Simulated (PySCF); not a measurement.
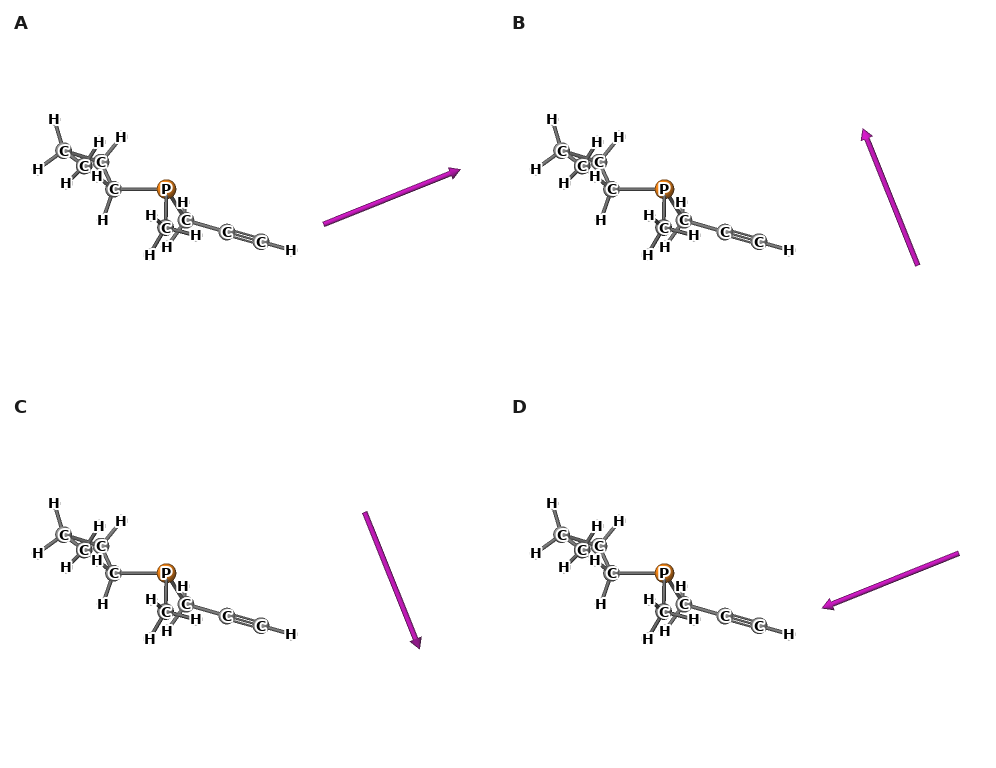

The same molecule four times, each with an arrow. Computed geometry: PBE0-D3(BJ)/def2-SVP optimisation. No frequency run is at hand to confirm it as a minimum. Properties computed with KT2/pcSseg-1, gas phase (PySCF 2.14.0).

Which arrow points along the dipole moment, from the negative to the positive end?

D. The dipole moment is 1.61 D.

The KT2/pcSseg-1 NMR shielding run behind this (22 atoms in its input) took 56 s of wall time on one thread of Intel Xeon Platinum 8559C, with a peak memory of 0.91 GiB. The host was shared, so the time is rough.
